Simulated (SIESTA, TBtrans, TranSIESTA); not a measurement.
# Green-function transport: 5 atomic layers of GaP(001), P-terminated, between Fe(100) leads, part 4 of 4

How much does the conductance of 5 atomic layers of GaP(001), P-terminated, between Fe(100) leads change when one lead's moments are turned? The current runs along the third cell vector; the first and last atoms are layers of the leads.

SIESTA 5.4.2, TranSIESTA 5.4.2 and TBtrans 5.4.2; LDA, numerical atomic orbitals (SZP), PseudoDojo norm-conserving files converted to PSML; Green functions with half-infinite leads (the session's first sound run).

So far, conductance (G₀): step 4 (transmission at zero bias, case parallel) 0.338.

## 6. Self-consistent junction, 0 V, case antiparallel

This step: LDA, numerical atomic orbitals (SZP), PseudoDojo norm-conserving files converted to PSML; open system by non-equilibrium Green functions (TranSIESTA 5.4.2).

System of this step: 5 atomic layers of GaP(001), P-terminated, between Fe(100) leads, antiparallel. The cell holds 39 atoms: 34 Fe, 3 P and 2 Ga. Cell: a = 4.002 Å, b = 4.002 Å, c = 30.911 Å, α = 90.0°, β = 90.0°, γ = 90.0°. Regions: left electrode layer, 12 atoms (12 Fe); scattering region, 15 atoms (10 Fe, 3 P and 2 Ga); right electrode layer, 12 atoms (12 Fe). The structure's axis is c.

Changed here: antiparallel.

Contents of DEV.fdf:

```
SystemLabel DEV
NumberOfAtoms 39
NumberOfSpecies 3
%block ChemicalSpeciesLabel
  1 26 Fe
  2 15 P
  3 31 Ga
%endblock ChemicalSpeciesLabel
LatticeConstant 1.0 Ang
%block LatticeVectors
  4.002224 0.000000 0.000000
  0.000000 4.002224 0.000000
  0.000000 0.000000 30.910825
%endblock LatticeVectors
AtomicCoordinatesFormat Ang
%block AtomicCoordinatesAndAtomicSpecies
  0.000000 0.000000 0.707500 1
  2.001112 2.001112 0.707500 1
  2.001112 0.000000 2.122500 1
  0.000000 2.001112 2.122500 1
  0.000000 0.000000 3.537500 1
  2.001112 2.001112 3.537500 1
  2.001112 0.000000 4.952500 1
  0.000000 2.001112 4.952500 1
  0.000000 0.000000 6.367500 1
  2.001112 2.001112 6.367500 1
  2.001112 0.000000 7.782500 1
  0.000000 2.001112 7.782500 1
  0.000000 0.000000 9.197500 1
  2.001112 2.001112 9.197500 1
  2.001112 0.000000 10.612500 1
  0.000000 2.001112 10.612500 1
  0.000000 0.000000 12.060412 2
  2.001112 0.000000 13.404162 3
  2.001112 2.001112 14.747912 2
  0.000000 2.001112 16.091662 3
  0.000000 0.000000 17.435412 2
  2.001112 0.000000 18.883325 1
  0.000000 2.001112 18.883325 1
  0.000000 0.000000 20.298325 1
  2.001112 2.001112 20.298325 1
  2.001112 0.000000 21.713325 1
  0.000000 2.001112 21.713325 1
  0.000000 0.000000 23.128325 1
  2.001112 2.001112 23.128325 1
  2.001112 0.000000 24.543325 1
  0.000000 2.001112 24.543325 1
  0.000000 0.000000 25.958325 1
  2.001112 2.001112 25.958325 1
  2.001112 0.000000 27.373325 1
  0.000000 2.001112 27.373325 1
  0.000000 0.000000 28.788325 1
  2.001112 2.001112 28.788325 1
  2.001112 0.000000 30.203325 1
  0.000000 2.001112 30.203325 1
%endblock AtomicCoordinatesAndAtomicSpecies
%block DM.InitSpin
  1 2.50
  2 2.50
  3 2.50
  4 2.50
  5 2.50
  6 2.50
  7 2.50
  8 2.50
  9 2.50
  10 2.50
  11 2.50
  12 2.50
  13 2.50
  14 2.50
  15 2.50
  16 2.50
  22 -2.50
  23 -2.50
  24 -2.50
  25 -2.50
  26 -2.50
  27 -2.50
  28 -2.50
  29 -2.50
  30 -2.50
  31 -2.50
  32 -2.50
  33 -2.50
  34 -2.50
  35 -2.50
  36 -2.50
  37 -2.50
  38 -2.50
  39 -2.50
%endblock DM.InitSpin
XC.Functional LDA
XC.Authors PW92
PAO.BasisSize SZP
PAO.EnergyShift 0.01 Ry
PAO.SplitNorm 0.15
Mesh.Cutoff 300 Ry
ElectronicTemperature 300 K
Spin polarized
MaxSCFIterations 200
SCF.MustConverge true
SCF.DM.Tolerance 0.002
SCF.H.Tolerance 0.03 eV
TS.SCF.DM.Tolerance 0.0001
TS.SCF.H.Tolerance 2.205e-04 Ry
SCF.Mixer.Method Pulay
SCF.Mixer.Weight 0.05
SCF.Mixer.History 10
WriteMullikenPop 1
%block kgrid.MonkhorstPack
  6 0 0 0.0
  0 6 0 0.0
  0 0 2 0.0
%endblock kgrid.MonkhorstPack
%block TS.Elecs
  Left
  Right
%endblock TS.Elecs
%block TS.Elec.Left
  HS ELEC.TSHS
  DM-init bulk
  chemical-potential Left
  semi-inf-direction -A3
  electrode-position 1
  bulk true
  Eta 0.0001 eV
  Out-of-core true
  tbt.Out-of-core false
%endblock TS.Elec.Left
%block TS.Elec.Right
  HS ELECR.TSHS
  DM-init bulk
  chemical-potential Right
  semi-inf-direction +A3
  electrode-position end -1
  bulk true
  Eta 0.0001 eV
  Out-of-core true
  tbt.Out-of-core false
%endblock TS.Elec.Right
%block TS.ChemPots
  Left
  Right
%endblock TS.ChemPots
%block TS.ChemPot.Left
  mu V/2
  contour.eq
    begin
      C-Left
      T-Left
    end
%endblock TS.ChemPot.Left
%block TS.Contour.C-Left
  part circle
  from -110.0 eV + V/2 to -10 kT + V/2
  points 40
  method g-legendre
%endblock TS.Contour.C-Left
%block TS.Contour.T-Left
  part tail
  from prev to inf
  points 10
  method g-fermi
%endblock TS.Contour.T-Left
%block TS.ChemPot.Right
  mu -V/2
  contour.eq
    begin
      C-Right
      T-Right
    end
%endblock TS.ChemPot.Right
%block TS.Contour.C-Right
  part circle
  from -110.0 eV - V/2 to -10 kT - V/2
  points 40
  method g-legendre
%endblock TS.Contour.C-Right
%block TS.Contour.T-Right
  part tail
  from prev to inf
  points 10
  method g-fermi
%endblock TS.Contour.T-Right
TS.Elecs.Neglect.Principal true
TS.Contours.Eq.Pole 2.5 eV
%block TS.Contours.nEq
  neq
%endblock TS.Contours.nEq
%block TS.Contour.nEq.neq
  part line
  from -|V|/2 - 5 kT to |V|/2 + 5 kT
  delta 0.02 eV
  method mid-rule
%endblock TS.Contour.nEq.neq
Diag.ParallelOverK true
SaveElectrostaticPotential true
DM.UseSaveDM true
SolutionMethod transiesta
TS.Voltage 0 eV
TS.SCF.dQ.Converge false
TS.Contours.nEq.Eta 0.005 eV
```

Launch:

```console
OMP_NUM_THREADS=1 mpirun -n 4 siesta DEV.fdf > antiparallel.scf0.out
```

The program printed:

```text
[...]
initatomlists: Number of atoms, orbitals, and projectors:     39   497   702
siesta: k-grid: Number of k-points = 46
ts: Voltage                                         =    0.0000 Volts
Attempting to read DM, EDM from TSDE file... Failed...
Attempting to read DM from file... Failed...
InitMesh: MESH = 48 x 48 x 324 = 746496
[...]
iscf     Eharris(eV)        E_KS(eV)     FreeEng(eV)     dDmax    Ef(eV) dHmax(eV)
[...]
ts-scf:   21  -153460.723437  -153460.726054  -153460.726054  0.000236 -4.310760  0.004572
ts-q:   200.025   191.067     0.987   191.067     0.954  0.322E-01 -0.418E+01
ts-scf:   22  -153460.726693  -153460.726376  -153460.726376  0.000237 -4.310760  0.002693
ts-q:   200.025   191.067     0.987   191.067     0.954  0.323E-01 -0.418E+01
ts-scf:   23  -153460.733039  -153460.729702  -153460.729702  0.000407 -4.310760  0.002074
ts-q:   200.025   191.067     0.987   191.067     0.954  0.323E-01 -0.418E+01
ts-scf:   24  -153460.727299  -153460.728501  -153460.728501  0.0000
[...]
Total charge                  [Q]  :    290.42479    294.60751    585.03230
Excess charge                [dQ]  :  3.22984E-02
siesta:         Total = -120541.492283
siesta:         Fermi =      -4.310760
Job completed
```

Wall time 21 min (4 MPI ranks of Intel Xeon Platinum 8259CL at 2.50GHz (Skylake/Cascade Lake), shared host); peak memory 1.5 GiB.

Numbers from this step:

| Item | Value |
| --- | --- |
| orbitals | 497 |
| excess charge of the open region | 0.0323 e |

The open region is not held to a fixed charge; it ends 0.032 electron over neutrality, which can shift levels. The largest force on an atom between the electrode layers and over 3 Å from them is 2.9 eV/Å, so this geometry lies well off its minimum at this level.

## 7. T(E) at 0 V, case antiparallel

This step: LDA, numerical atomic orbitals (SZP), PseudoDojo norm-conserving files converted to PSML; open system by non-equilibrium Green functions (TBtrans 5.4.2).

Contents of TBT.fdf:

```
TS.Voltage 0 eV
%block TBT.k
  12 0 0 0.0
  0 12 0 0.0
  0 0 1 0.0
%endblock TBT.k
%block TBT.Contour.line
  from -1.02 eV to 1.02 eV
  delta 0.04 eV
  method mid-rule
%endblock TBT.Contour.line
TBT.T.Bulk true
TBT.DOS.Gf true
TBT.T.Eig 0
TBT.Elecs.Eta 0.0001 eV
%include DEV.fdf
```

Launch:

```console
OMP_NUM_THREADS=1 mpirun -n 4 tbtrans TBT.fdf > antiparallel.tbt0.out
```

The program printed:

```text
[set-up: chosen lines alone; mixer, timer, moment and ruler lines and repeats of a warning are left out throughout]
                           *  WELCOME TO TBtrans  *
reinit: Reading from file TBT.fdf
reinit: System Label: DEV
tbt: Number of transport k-points = 74
tbt: Electronic temperature (reference)             =  300.0000 K
tbt: No applied bias
tbt:           >> Electrodes <<
tbt: >> Left
tbt:   Chemical shift                               =    0.000000 eV
tbt:   Electronic temperature                       =  300.000000 K
[...]
Right principal cell is perfect!
Region (15): [A]-device
  [ 13 -- 27 ]
  [ 1 -- 12 ]
  [ 13 -- 18 ]
  [ 28 -- 39 ]
  [ 20 -- 27 ]
Region (3): [TRI] device region
tbt: [memory] sum of electrode and sparse: 13.066 MB
tbt: Estimated file size of DEV.TBT_UP.nc: 7.207 MB
[...]
Currents (ensure entire Fermi function window):
Left -> Right, V [V] / I [A]:  0.00000     V /  0.00000     A
Left -> Right, V [V] / P [W]:  0.00000     V /  0.00000     W
[...]
tbt: Estimated file size of DEV.TBT_DN.nc: 7.207 MB
[...]
Currents (ensure entire Fermi function window):
Left -> Right, V [V] / I [A]:  0.00000     V /  0.00000     A
Left -> Right, V [V] / P [W]:  0.00000     V /  0.00000     W
```

Elapsed: 12 min, on 4 MPI ranks; peak memory 0.3 GiB.

Numbers from this step:

* transmission of spin up: 0.2528
* transmission of spin down: 0.2515
* conductance: 0.2639 G₀
* conductance per area: 1.28e14 S/m²

Each spin. Table of transmission by energy, zero at the Fermi level:

| energy (eV) | up | down |
| --- | --- | --- |
| -1.000 | 0.117 | 0.120 |
| -0.840 | 0.118 | 0.122 |
| -0.680 | 0.278 | 0.280 |
| -0.560 | 0.337 | 0.334 |
| -0.520 | 0.324 | 0.319 |
| -0.400 | 0.269 | 0.270 |
| -0.240 | 0.203 | 0.204 |
| -0.200 | 0.265 | 0.266 |
| -0.120 | 0.340 | 0.350 |
| -0.080 | 0.271 | 0.270 |
| 0.000 | 0.253 | 0.252 |
| 0.080 | 0.274 | 0.274 |
| 0.240 | 0.177 | 0.177 |
| 0.280 | 0.203 | 0.204 |
| 0.400 | 0.113 | 0.114 |
| 0.520 | 0.141 | 0.143 |
| 0.680 | 0.114 | 0.112 |
| 0.840 | 0.178 | 0.176 |
| 1.000 | 0.226 | 0.227 |

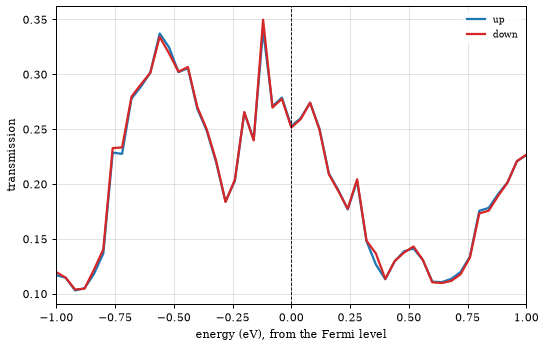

Transmission against energy.

The conductance is 0.264 G0, 22 % under that of the case parallel. Per area that is a resistance of 0.00783 Ω µm².

## 8. Magnetoresistance

This step: magnetoresistance from the two alignments (SIESTA post-processed).

The two alignments give the magnetoresistance, (G parallel − G antiparallel) / G antiparallel.

Numbers from this step:

```
conductance, parallel     : 0.3382 G₀
conductance, antiparallel : 0.2639 G₀
magnetoresistance         : 28.18 %
```

## 9. Summary of results

| Property | Result |
| --- | --- |
| conductance, parallel | 0.338 G₀ |
| conductance, antiparallel | 0.264 G₀ |
| magnetoresistance | 28.2 % |

Turning one lead's moments takes the conductance from 0.338 to 0.264 G0, a magnetoresistance of (0.3382 − 0.2639) / 0.2639 = 28.2 %. In the case parallel the junction passes 12 % of what the lead's channels allow. Its spin polarisation (up − down)/(up + down) at the Fermi level is 17 %, and it runs from 17 to 37 % within 0.08 eV. The geometry stands as built, unrelaxed; at zero bias the first case bears forces up to 2.8 eV/Å on atoms away from the electrode layers. In the case parallel T(E), summed over spins, doesn't run one way near the Fermi level; it lies from 0.58 to 0.71 within 0.08 eV. The transverse mesh and the energy step were not refined, so the conductance is not shown to be converged. TranSIESTA warns that the electrodes have fewer than the 20 k-points along the current that it recommends. The barrier is strained to the lead's lattice, with one termination and registry; semilocal functionals give it too small a gap. Moments are collinear throughout. Of the session's 8 records, 1 is not shown: repeated electrode runs and relaxations, cycles of the same form as earlier ones, some side tests of settings, or summaries that rest on unsound runs.

[Logs are printed without paths, hosts, clocks, repeated set-up lines and the standing remarks that a program may print on its own settings, such as how far it seeks lower states.]

[Hosts, paths, dates, database ids (printed as entryN), source tags and the programs' standing remarks are cut or masked in the printed files.]

[The hand estimate by Mott's formula is printed only where it lies within 25 % of the full integral.]
